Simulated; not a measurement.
**AlFH5Si with multiplicity 2: reaction (atom abstraction by a radical)**

How high is the barrier for the reaction (atom abstraction by a radical)? Relax the two ends, then run a nudged elastic band between them. Meant to form: F2–Si5; to break: Al1–F2. The start is a guess near the saddle point, from which both ends are pulled out.

Method: UKS B3LYP/def2-SVP.

1 further run of the same task is left out (it didn't finish).

**1. The structure to begin with**

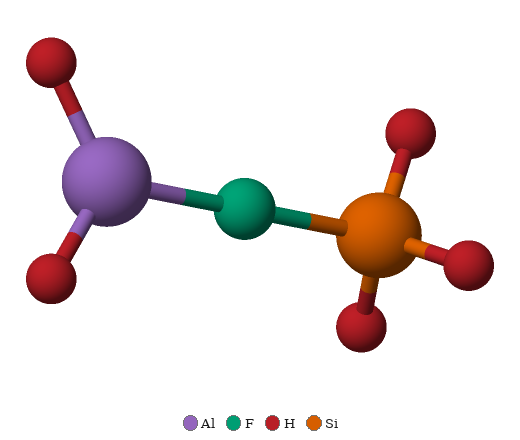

The starting structure, seen from a chosen angle (aluminium purple, fluorine teal, hydrogen red, silicon orange).

Coordinates:

```xyz
8

Al    0.0000    0.0000    0.0000
F     0.0000    0.0000    1.9400
H     1.3510    0.0000   -0.7800
H    -1.3510    0.0000   -0.7800
Si    0.0000    0.0000    3.8300
H    -0.7436   -1.1581    4.3174
H     1.3747   -0.0649    4.3174
H    -0.6311    1.2230    4.3174
```

**2. Pulling towards end A**

Springs on the bonds that form and break draw the guess towards this end; the thresholds are loose.

input.yaml

```yaml
crystal:
  periodic: [false, false, false]
  atoms:
    - { symbol: Al, position_ang: [0.0, 0.0, 0.0] }
    - { symbol: F, position_ang: [0.0, 0.0, 1.94] }
    - { symbol: H, position_ang: [1.351, 0.0, -0.78] }
    - { symbol: H, position_ang: [-1.351, 0.0, -0.78] }
    - { symbol: Si, position_ang: [0.0, 0.0, 3.83] }
    - { symbol: H, position_ang: [-0.7436, -1.1581, 4.3174] }
    - { symbol: H, position_ang: [1.3747, -0.0649, 4.3174] }
    - { symbol: H, position_ang: [-0.6311, 1.223, 4.3174] }
magnetization:
  spin_polarized: true
  initial_magnetization: 1
basis:
  gaussian: { orbitals: def2-SVP }
hamiltonian:
  xc: b3lyp
relax:
  f_tol: 0.15
  max_steps: 25
  restrain:
    - { distance: [1, 4], at: 2.79, k: 30.0 }
    - { distance: [0, 1], at: 1.69, k: 30.0 }
output:
  orbitals: {}
```

Started as:

```console
dft run input.yaml --threads 2 --pin off --max-ram 3072MiB --backend cpu --events-out ev --progress --plain --runs-dir out
```

The log of the run:

```text
Warning: RAYON_NUM_THREADS=2 ignored (pool sized by the plan → 2); use --threads N
The last accepted step is kept in <dir> (removed where the run ends without a failure and the disk answers)
Engine: dft, aarch64-unknown-linux-gnu
Functional definition: B3LYP
  parameter a0 = 0.2
  parameter ax = 0.72
  parameter ac = 0.81
  exchange = (1 - a0 - ax)*slater_x + ax*b88_x + a0*exact_x
  correlation = (1 - ac)*vwn_rpa_c + ac*lyp_c
753 factors; integrals over basis functions are off by at most 5.8e-4 eV
mean field evaluation 1: about -17264.0609 eV, gradient 2.0e1 eV
mean field evaluation 2: about -17262.4264 eV, gradient 3.3e1 eV
mean field evaluation 4: about -17265.8730 eV, gradient 9.3e-1 eV
mean field evaluation 8: about -17265.8879 eV, gradient 2.1e-2 eV
mean field evaluation 16: about -17265.8879 eV, gradient 8.4e-5 eV
mean field evaluation 32: about -17265.6397 eV, gradient 3.7e0 eV
mean field -17265.88789645 eV, -634.5096769552 hartree, gradient 8.3e-8 eV, S^2 0.751649; 3 other end points of the search recorded, 0 dependent functions left out
the calculation of the forces begins
reference -17265.88817939 eV, -634.5096873532 hartree; 21, 20 occupied and 54, 55 virtual orbitals, 753 factors
relax step   1: F+E_penalty+E_count = -17265.88789645 eV  Δ(F+E_penalty+E_count) = +0.000e0 eV  max|allowed force component| = 9.551e-1 eV/Å  E_restraint = 13.08750000 eV  max|allowed force component, restraints' pulls added| = 3.522e1 eV/Å  Δτ_max = 0.0000 Å  (119 SCF iters, accepted)
  distance F 1 - Si 4 = 1.8900 Å
  distance Al 0 - F 1 = 1.9400 Å
these checks for a lower state are left out or cut short: starts, cluster_reference, orbital_swaps, neighbouring_geometries, increment
753 factors; integrals over basis functions are off by at most 6.1e-4 eV
mean field -17266.36804785 eV, -634.5273221937 hartree, gradient 1.0e-5 eV, S^2 0.752651; 0 other end points of the search recorded, 0 dependent functions left out
the calculation of the forces begins
reference -17266.36833225 eV, -634.5273326455 hartree; 21, 20 occupied and 54, 55 virtual orbitals, 753 factors
relax step   2: F+E_penalty+E_count = -17266.36804785 eV  Δ(F+E_penalty+E_count) = -4.802e-1 eV  max|allowed force component| = 2.398e0 eV/Å  E_restraint = 4.32230916 eV  max|allowed force component, restraints' pulls added| = 2.091e1 eV/Å  Δτ_max = 0.1970 Å  (33 SCF iters, accepted)
  distance F 1 - Si 4 = 2.2604 Å
  distance Al 0 - F 1 = 1.7776 Å
these checks for a lower state are left out or cut short: starts, cluster_reference, orbital_swaps, neighbouring_geometries, increment
753 factors; integrals over basis functions are off by at most 6.1e-4 eV
mean field -17266.59645308 eV, -634.5357159314 hartree, gradient 1.5e-5 eV, S^2 0.753736; 0 other end points of the search recorded, 0 dependent functions left out
the calculation of the forces begins
reference -17266.59673980 eV, -634.5357264681 hartree; 21, 20 occupied and 54, 55 virtual orbitals, 753 factors
relax step   3: F+E_penalty+E_count = -17266.59645308 eV  Δ(F+E_penalty+E_count) = -2.284e-1 eV  max|allowed force component| = 1.984e0 eV/Å  E_restraint = 0.47410706 eV  max|allowed force component, restraints' pulls added| = 4.851e0 eV/Å  Δτ_max = 0.1948 Å  (28 SCF iters, accepted)
  distance F 1 - Si 4 = 2.6282 Å
  distance Al 0 - F 1 = 1.6163 Å
these checks for a lower state are left out or cut short: starts, cluster_reference, orbital_swaps, neighbouring_geometries, increment
753 factors; integrals over basis functions are off by at most 6.8e-4 eV
mean field -17266.87800725 eV, -634.5460628561 hartree, gradient 2.3e-5 eV, S^2 0.752034; 0 other end points of the search recorded, 0 dependent functions left out
the calculation of the forces begins
reference -17266.87830144 eV, -634.5460736674 hartree; 21, 20 occupied and 54, 55 virtual orbitals, 753 factors
relax step   4: F+E_penalty+E_count = -17266.87800725 eV  Δ(F+E_penalty+E_count) = -2.816e-1 eV  max|allowed force component| = 6.540e-1 eV/Å  E_restraint = 0.10991302 eV  max|allowed force component, restraints' pulls added| = 2.319e0 eV/Å  Δτ_max = 0.2000 Å  (28 SCF iters, accepted)
  distance F 1 - Si 4 = 2.7118 Å
  distance Al 0 - F 1 = 1.6552 Å
these checks for a lower state are left out or cut short: starts, cluster_reference, orbital_swaps, neighbouring_geometries, increment
753 factors; integrals over basis functions are off by at most 6.5e-4 eV
mean field evaluation 64: about -17266.7664 eV, gradient 4.6e0 eV
mean field -17266.94396935 eV, -634.5484869187 hartree, gradient 7.4e-6 eV, S^2 0.751604; 0 other end points of the search recorded, 0 dependent functions left out
the calculation of the forces begins
reference -17266.94426696 eV, -634.5484978558 hartree; 21, 20 occupied and 54, 55 virtual orbitals, 753 factors
relax step   5: F+E_penalty+E_count = -17266.94396935 eV  Δ(F+E_penalty+E_count) = -6.596e-2 eV  max|allowed force component| = 4.947e-1 eV/Å  E_restraint = 0.01053009 eV  max|allowed force component, restraints' pulls added| = 1.163e0 eV/Å  Δτ_max = 0.2000 Å  (29 SCF iters, accepted)
  distance F 1 - Si 4 = 2.7675 Å
  distance Al 0 - F 1 = 1.6759 Å
these checks for a lower state are left out or cut short: starts, cluster_reference, orbital_swaps, neighbouring_geometries, increment
753 factors; integrals over basis functions are off by at most 6.1e-4 eV
mean field -17266.97387898 eV, -634.5495860773 hartree, gradient 1.7e-5 eV, S^2 0.751532; 0 other end points of the search recorded, 0 dependent functions left out
the calculation of the forces begins
reference -17266.97417773 eV, -634.5495970560 hartree; 21, 20 occupied and 54, 55 virtual orbitals, 753 factors
relax step   6: F+E_penalty+E_count = -17266.97387898 eV  Δ(F+E_penalty+E_count) = -2.991e-2 eV  max|allowed force component| = 4.474e-1 eV/Å  E_restraint = 0.00084283 eV  max|allowed force component, restraints' pulls added| = 3.081e-1 eV/Å  Δτ_max = 0.1998 Å  (27 SCF iters, accepted)
  distance F 1 - Si 4 = 2.7947 Å
  distance Al 0 - F 1 = 1.6842 Å
these checks for a lower state are left out or cut short: starts, cluster_reference, orbital_swaps, neighbouring_geometries, increment
753 factors; integrals over basis functions are off by at most 5.9e-4 eV
mean field -17266.98442657 eV, -634.5499736939 hartree, gradient 7.6e-5 eV, S^2 0.751527; 0 other end points of the search recorded, 0 dependent functions left out
the calculation of the forces begins
reference -17266.98472436 eV, -634.5499846377 hartree; 21, 20 occupied and 54, 55 virtual orbitals, 753 factors
relax step   7: F+E_penalty+E_count = -17266.98442657 eV  Δ(F+E_penalty+E_count) = -1.055e-2 eV  max|allowed force component| = 3.936e-1 eV/Å  E_restraint = 0.00169198 eV  max|allowed force component, restraints' pulls added| = 3.946e-2 eV/Å  Δτ_max = 0.1025 Å  (25 SCF iters, accepted)
  distance F 1 - Si 4 = 2.7994 Å
  distance Al 0 - F 1 = 1.6851 Å
753 factors; integrals over basis functions are off by at most 5.9e-4 eV
mean field evaluation 96: about -17266.9844 eV, gradient 1.1e-4 eV
mean field -17266.98442657 eV, -634.5499736939 hartree, gradient 7.6e-5 eV, S^2 0.751527; 1 other end points of the search recorded, 0 dependent functions left out
the calculation of the forces begins
reference -17266.98472436 eV, -634.5499846377 hartree; 21, 20 occupied and 54, 55 virtual orbitals, 753 factors
Total energy: -17266.98472436 eV, -634.5499846377 hartree
Atom 0 at    -0.034334     0.070885    -0.270343 Å, force    -0.002091     0.025472     0.136285 eV/Å
Atom 1 at    -0.089551     0.342352     1.391848 Å, force    -0.010871     0.047249    -0.393604 eV/Å
Atom 2 at     1.395440    -0.027898    -0.922338 Å, force    -0.005065     0.000130     0.001867 eV/Å
Atom 3 at    -1.421036    -0.054240    -1.004903 Å, force     0.000424    -0.002599    -0.001250 eV/Å
Atom 4 at     0.089136    -0.189318     4.134514 Å, force     0.008254    -0.040513     0.293244 eV/Å
Atom 5 at    -0.768336    -1.197210     4.840943 Å, force     0.013232     0.014686     0.006571 eV/Å
Atom 6 at     1.415335    -0.087580     4.827489 Å, force    -0.020794    -0.004966    -0.011699 eV/Å
Atom 7 at    -0.586655     1.143009     4.164989 Å, force     0.016910    -0.039458    -0.031414 eV/Å
Dipole moment:     0.004966    -0.024447    -0.501219 e Å
```

It took 20 s on 2 threads of Arm Neoverse V1, shared host; peak memory 0.19 GiB.

Step by step:

```
step  energy from step 1 (eV)  largest force component (eV/Å)
   1                   0.0000                          0.9551
   2                  -0.4802                          2.3982
   3                  -0.7086                          1.9843
   4                  -0.9901                          0.6540
   5                  -1.0561                          0.4947
   6                  -1.0860                          0.4474
   7                  -1.0965                          0.3936
```

Step 1 is the start. Energies and forces in the table leave out the springs, which the log lists apart; the run stops on the force with the springs' pull added.

After: Bond lengths: Al1–F2 1.685 Å, Al1–H3 1.575 Å, Al1–H4 1.574 Å, Si5–H6 1.500 Å, Si5–H7 1.500 Å, Si5–H8 1.494 Å. Angles: F2–Al1–H3 116.6°, F2–Al1–H4 116.4°, H3–Al1–H4 127.0°, H6–Si5–H7 109.5°, H6–Si5–H8 109.3°, H7–Si5–H8 109.3°.

Pairs that crossed the distance rule for bonds on the way: moved apart F2–Si5.

**3. End point A**

It starts where the restrained run ended.

input.yaml

```yaml
crystal:
  periodic: [false, false, false]
  atoms:
    - { symbol: Al, position_ang: [-0.034334, 0.070885, -0.270343] }
    - { symbol: F, position_ang: [-0.089551, 0.342352, 1.391848] }
    - { symbol: H, position_ang: [1.39544, -0.027898, -0.922338] }
    - { symbol: H, position_ang: [-1.421036, -0.05424, -1.004903] }
    - { symbol: Si, position_ang: [0.089136, -0.189318, 4.134514] }
    - { symbol: H, position_ang: [-0.768336, -1.19721, 4.840943] }
    - { symbol: H, position_ang: [1.415335, -0.08758, 4.827489] }
    - { symbol: H, position_ang: [-0.586655, 1.143009, 4.164989] }
magnetization:
  spin_polarized: true
  initial_magnetization: 1
basis:
  gaussian: { orbitals: def2-SVP }
hamiltonian:
  xc: b3lyp
relax:
  f_tol: 0.03
  max_steps: 50
```

Started as:

```console
dft run input.yaml --threads 2 --pin off --max-ram 3072MiB --backend cpu --events-out ev --progress --plain --runs-dir out
```

The log of the run, shortened:

```text
Warning: RAYON_NUM_THREADS=2 ignored (pool sized by the plan → 2); use --threads N
[...]
Functional definition: B3LYP
[...]
756 factors; integrals over basis functions are off by at most 4.0e-4 eV
[...]
mean field -17266.98443820 eV, -634.5499741216 hartree, gradient 3.1e-5 eV, S^2 0.751527; 0 other end points of the search recorded, 0 dependent functions left out
[...]
reference -17266.98473623 eV, -634.5499850738 hartree; 21, 20 occupied and 54, 55 virtual orbitals, 756 factors
[...]
Atom 3 at    -1.348439     0.031802    -0.955186 Å, force     0.002562     0.001368     0.000202 eV/Å
Atom 4 at    -0.202931    -0.356611     4.273569 Å, force    -0.006796    -0.011658    -0.025090 eV/Å
Atom 5 at    -0.490780    -0.997091     5.594804 Å, force     0.002987     0.005141     0.010466 eV/Å
Atom 6 at     1.267778    -0.207035     4.078544 Å, force     0.005484     0.002521     0.007207 eV/Å
Atom 7 at    -0.906795     0.952456     4.163045 Å, force    -0.001065     0.005023     0.007167 eV/Å
Dipole moment:    -0.003775    -0.042043    -0.408364 e Å
```

It took 30 s on 2 threads of Arm Neoverse V1, shared host; peak memory 0.18 GiB.

The steps of the relaxation:

```
step  energy from step 1 (eV)  largest force component (eV/Å)
   1                   0.0000                          0.3936
   2                  -0.0398                          0.4111
  3x                  -0.0283                          1.0067
   4                  -0.0526                          0.3222
   5                  -0.0606                          0.1764
   6                  -0.0631                          0.2286
   7                  -0.0750                          0.1009
   8                  -0.0860                          0.0805
   9                  -0.0913                          0.2935
  10                  -0.0925                          0.2601
  11                  -0.1001                          0.0327
  12                  -0.1011                          0.0472
  13                  -0.1012                          0.0514
  14                  -0.1015                          0.0251
```

Step 1 is the start. 1 step was tried and not accepted (3; marked x where the table lists them).

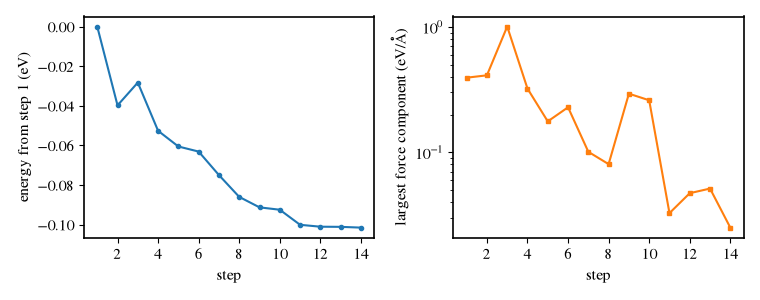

How energy and force went from step to step.

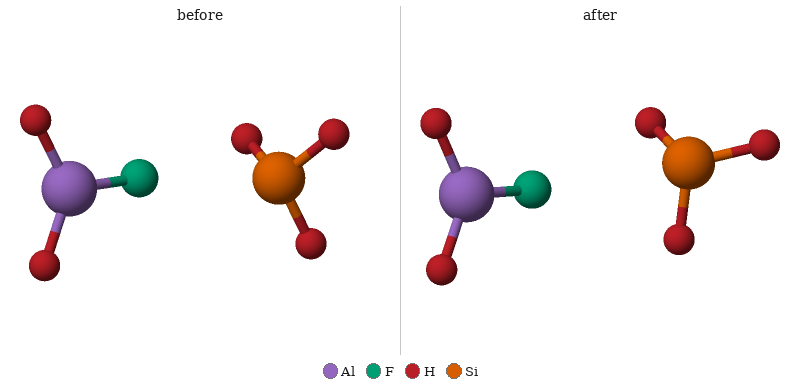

Before and after, at one scale.

After: Bond lengths: Al1–F2 1.676 Å, Al1–H3 1.575 Å, Al1–H4 1.575 Å, Si5–H6 1.496 Å, Si5–H7 1.491 Å, Si5–H8 1.490 Å. Angles: F2–Al1–H3 116.5°, F2–Al1–H4 116.7°, H3–Al1–H4 126.8°, H6–Si5–H7 110.4°, H6–Si5–H8 110.5°, H7–Si5–H8 111.6°.

(Part 1 of 4 ends here.)
